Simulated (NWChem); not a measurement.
**ZnPNH$_{5}$Cl: single-point calculation**

- system: ZnPNH$_{5}$Cl
- method: PBE/cc-pVDZ, RKS, dispersion D3(0) (NWChem 7.3.0)

The run did not end well.

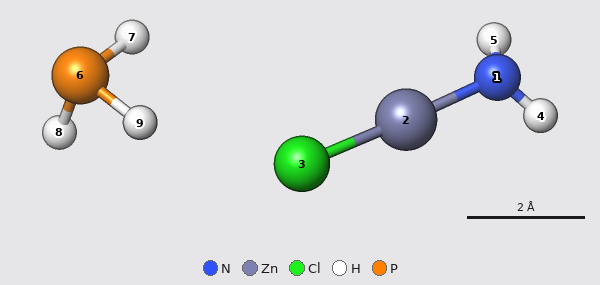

Fig. 1: The input geometry (ball-and-stick view, seen at a tilt; atoms are numbered from 1 in the order of the input). Sticks mark near contacts. Bond lengths as drawn: Cl–Zn 2.09 Å, H–N 1.01 Å, H–P 1.42 Å and N–Zn 1.81 Å.

**Input file**
```
start clh5npzn
memory total 2200 mb
geometry noautosym nocenter noautoz
  N       -0.461560       0.773460      -0.373300
  Zn       0.597040      -0.558640       0.252400
  Cl       1.952140      -2.007540       0.919700
  H       -1.091060       0.519160      -1.122500
  H       -0.996560       1.273560       0.323700
  P        2.850930      -2.490180       5.085150
  H        1.787440      -1.550140       5.117950
  H        1.999300      -3.580430       5.404240
  H        2.724470      -2.700460       3.686780
end
basis spherical bse
  N library cc-pVDZ
  Zn library cc-pVDZ
  Cl library cc-pVDZ
  H library cc-pVDZ
  P library cc-pVDZ
end
dft
  xc xpbe96 cpbe96
  disp vdw 3
  grid fine
  convergence energy 1e-08
  maxiter 100
  mulliken
  noprint "final vectors analysis"
end
task dft energy
```

Launched with:
```bash
nwchem clh5npzn.nw > clh5npzn.out
```

**Output**
```
Northwest Computational Chemistry Package (NWChem) 7.3.0
             --------------------------------------------------------

           Job information
           ---------------

    nwchem branch   = 7.3.0
    use scalapack   = T
    input           = clh5npzn.nw
    prefix          = clh5npzn.
    data base       = ./clh5npzn.db
    status          = startup
    nproc           =        1

           Memory information
           ------------------

    heap     =     72089598 doubles =      550.0 Mbytes
    stack    =     72089595 doubles =      550.0 Mbytes
    global   =    144179200 doubles =     1100.0 Mbytes (distinct from heap & stack)
    total    =    288358393 doubles =     2200.0 Mbytes
    verify   = yes
    hardfail = no

           Directory information
           ---------------------

  0 permanent = .
  0 scratch   = .

                                NWChem Input Module
                                -------------------

 Scaling coordinates for geometry "geometry" by  1.889725989
 (inverse scale =  0.529177249)

                             Geometry "geometry" -> ""
                             -------------------------

 Output coordinates in angstroms (scale by  1.889725989 to convert to a.u.)

  No.       Tag          Charge          X              Y              Z
 ---- ---------------- ---------- -------------- -------------- --------------
    1 N                    7.0000    -0.46156000     0.77346000    -0.37330000
    2 Zn                  30.0000     0.59704000    -0.55864000     0.25240000
    3 Cl                  17.0000     1.95214000    -2.00754000     0.91970000
    4 H                    1.0000    -1.09106000     0.51916000    -1.12250000
    5 H                    1.0000    -0.99656000     1.27356000     0.32370000
    6 P                   15.0000     2.85093000    -2.49018000     5.08515000
    7 H                    1.0000     1.78744000    -1.55014000     5.11795000
    8 H                    1.0000     1.99930000    -3.58043000     5.40424000
    9 H                    1.0000     2.72447000    -2.70046000     3.68678000

      Atomic Mass
      -----------

      N                 14.003070
      Zn                63.929100
      Cl                34.968850
      H                  1.007825
      P                 30.973760

 Effective nuclear repulsion energy (a.u.)     350.3299672893

            Nuclear Dipole moment (a.u.)
            ----------------------------
        X                 Y               Z
 ---------------- ---------------- ----------------
   179.6263920637  -167.9289315026   208.4012874863

            XYZ format geometry
            -------------------
     9
 geometry
 N                    -0.46156000     0.77346000    -0.37330000
 Zn                    0.59704000    -0.55864000     0.25240000
 Cl                    1.95214000    -2.00754000     0.91970000
 H                    -1.09106000     0.51916000    -1.12250000
 H                    -0.99656000     1.27356000     0.32370000
 P                     2.85093000    -2.49018000     5.08515000
 H                     1.78744000    -1.55014000     5.11795000
 H                     1.99930000    -3.58043000     5.40424000
 H                     2.72447000    -2.70046000     3.68678000

 ==============================================================================
                                internuclear distances
 ------------------------------------------------------------------------------
       center one      |      center two      | atomic units |  angstroms
 ------------------------------------------------------------------------------
    2 Zn               |   1 N                |     3.42589  |     1.81291
    3 Cl               |   2 Zn               |     3.95531  |     2.09306
    4 H                |   1 N                |     1.91062  |     1.01106
    5 H                |   1 N                |     1.91053  |     1.01101
    7 H                |   6 P                |     2.68299  |     1.41978
    8 H                |   6 P                |     2.68297  |     1.41977
    9 H                |   6 P                |     2.68291  |     1.41974
 ------------------------------------------------------------------------------
                         number of included internuclear distances:          7
 ==============================================================================

 ==============================================================================
                                 internuclear angles
 ------------------------------------------------------------------------------
        center 1       |       center 2       |       center 3       |  degrees
 ------------------------------------------------------------------------------
    2 Zn               |   1 N                |   4 H                |   115.75
    2 Zn               |   1 N                |   5 H                |   115.76
    4 H                |   1 N                |   5 H                |   107.81
    1 N                |   2 Zn               |   3 Cl               |   175.37
    7 H                |   6 P                |   8 H                |    93.09
    7 H                |   6 P                |   9 H                |    93.10
    8 H                |   6 P                |   9 H                |    93.11
 ------------------------------------------------------------------------------
                            number of included internuclear angles:          7
 ==============================================================================

                      Basis "ao basis" -> "" (spherical)
                      -----
  [basis functions not shown]

 Summary of "ao basis" -> "" (spherical)
 ------------------------------------------------------------------------------
       Tag                 Description            Shells   Functions and Types
 ---------------- ------------------------------  ------  ---------------------
 N                          cc-pVDZ                  6       14   3s2p1d
 Zn                         cc-pVDZ                 15       43   6s5p3d1f
 Cl                         cc-pVDZ                  8       18   4s3p1d
 H                          cc-pVDZ                  3        5   2s1p
 P                          cc-pVDZ                  8       18   4s3p1d

  pbe96 is a nonlocal functional; adding pw91lda local functional.

                                 NWChem DFT Module
                                 -----------------

 Summary of "ao basis" -> "ao basis" (spherical)
 ------------------------------------------------------------------------------
       Tag                 Description            Shells   Functions and Types
 ---------------- ------------------------------  ------  ---------------------
 N                          cc-pVDZ                  6       14   3s2p1d
 Zn                         cc-pVDZ                 15       43   6s5p3d1f
 Cl                         cc-pVDZ                  8       18   4s3p1d
 H                          cc-pVDZ                  3        5   2s1p
 P                          cc-pVDZ                  8       18   4s3p1d

  Caching 1-el integrals
  itol2e modified to match energy
  convergence criterion.
  tol_rho modified to match energy
  convergence criterion.

            General Information
            -------------------
          SCF calculation type: DFT
          Wavefunction type:  closed shell.
          No. of atoms     :     9
          No. of electrons :    74
           Alpha electrons :    37
            Beta electrons :    37
          Charge           :     0
          Spin multiplicity:     1
          Use of symmetry is: off; symmetry adaption is: off
          Maximum number of iterations: 100
          AO basis - number of functions:   118
                     number of shells:    52
          Convergence on energy requested:  1.00D-08
          Convergence on density requested:  1.00D-05
          Convergence on gradient requested:  5.00D-04

              XC Information
              --------------
          PerdewBurkeErnzerhof Exchange Functional  1.000
            Perdew 1991 LDA Correlation Functional  1.000 local
           PerdewBurkeErnz. Correlation Functional  1.000 non-local

             Grid Information
             ----------------
          Grid used for XC integration:  fine
          Radial quadrature: Mura-Knowles
          Angular quadrature: Lebedev.
          Tag              B.-S. Rad. Rad. Pts. Rad. Cut. Ang. Pts.
          ---              ---------- --------- --------- ---------
          N                   0.65       70          16.0       590
          Zn                  1.35      140          14.0       974
          Cl                  1.00      123          12.0       770
          H                   0.35       60          17.0       590
          P                   1.00      123          16.0       770
          Grid pruning is: on
          Number of quadrature shells:   756
          Spatial weights used:  Erf1

          Convergence Information
          -----------------------
          Convergence aids based upon iterative change in
          total energy or number of iterations.
          Levelshifting, if invoked, occurs when the
          HOMO/LUMO gap drops below (HL_TOL):  1.00D-02
          DIIS, if invoked, will attempt to extrapolate
          using up to (NFOCK): 10 stored Fock matrices.

                    Damping( 0%)  Levelshifting(0.5)       DIIS
                  --------------- ------------------- ---------------
          dE  on:    start            ASAP                start
          dE off:    2 iters        100 iters           100 iters

      Screening Tolerance Information
      -------------------------------
          Density screening/tol_rho:  1.00D-11
          AO Gaussian exp screening on grid/accAOfunc:  18
          CD Gaussian exp screening on grid/accCDfunc:  20
          XC Gaussian exp screening on grid/accXCfunc:  20
          Schwarz screening/accCoul:  1.00D-09

      Dispersion Parameters
      ---------------------

             DFT-D3 Model
          s6 scale factor  :        1.000000000000
          s8 scale factor  :        0.722000000000
          sr6 scale factor :        1.217000000000
          sr8 scale factor :        1.000000000000
              vdW contrib  :       -0.002224877071

      Superposition of Atomic Density Guess
      -------------------------------------

 Sum of atomic energies:       -2634.76801927

      Non-variational initial energy
      ------------------------------

 Total energy =   -2635.698577
 1-e energy   =   -4365.571294
 2-e energy   =    1379.542750
 HOMO         =      -0.311333
 LUMO         =      -0.047955

   Time after variat. SCF:     89.3

     ---------------------------------------------
      Total Density - Mulliken Population Analysis
     ---------------------------------------------

    Atom       Charge   Shell Charges
 -----------   ------   -------------------------------------------------------
    1 N    7     7.89   2.00  0.80  0.72  2.57  1.79  0.01
    2 Zn  30    28.99   2.00  2.00  2.00  0.00  0.68  0.03  6.00  6.00  0.27 -0.09  0.07  9.54 -0.00  0.49  0.00
    3 Cl  17    17.53   2.00  2.01  0.95  0.97  6.00  3.20  2.40  0.01
    4 H    1     0.79   0.61  0.13  0.06
    5 H    1     0.79   0.61  0.13  0.06
    6 P   15    15.18   2.00  2.01  0.90  0.79  6.00  1.73  1.68  0.08
    7 H    1     0.94   0.64  0.28  0.02
    8 H    1     0.94   0.64  0.28  0.02
    9 H    1     0.94   0.64  0.28  0.02
   Time prior to 1st pass:     89.3

 Grid_pts file          = ./clh5npzn.gridpts.0
 Record size in doubles =  12289        No. of grid_pts per rec  =   3070
 Max. records in memory =    265        Max. recs in file   = *********

           Memory utilization after 1st SCF pass:
           Heap Space remaining (MW):       35.26            35264934
          Stack Space remaining (MW):       72.09            72088740

   convergence    iter        energy       DeltaE   RMS-Dens  Diis-err    time
 ---------------- ----- ----------------- --------- --------- ---------  ------
 d= 0,ls=0.0,diis     1  -2638.0117417850 -2.99D+03  1.21D-02  9.05D-01   160.4
 d= 0,ls=0.0,diis     2  -2637.8663925181  1.45D-01  9.66D-03  1.80D+00   243.1
 d= 0,ls=0.0,diis     3  -2638.0660061523 -2.00D-01  3.46D-03  3.42D-01   314.9
```

**Outcome**

| quantity | value |
| --- | --- |
| outcome | stopped at the time limit |
| basis functions | 118 |
| hardware | 1 thread of Intel Xeon @ 2.50GHz (Skylake/Cascade Lake), 16 GiB of memory available, shared host |
| wall time | 6.3 min |
| peak memory | 0.17 GiB |

**Diagnosis**

The run was cut off by its time limit, so the output is incomplete.
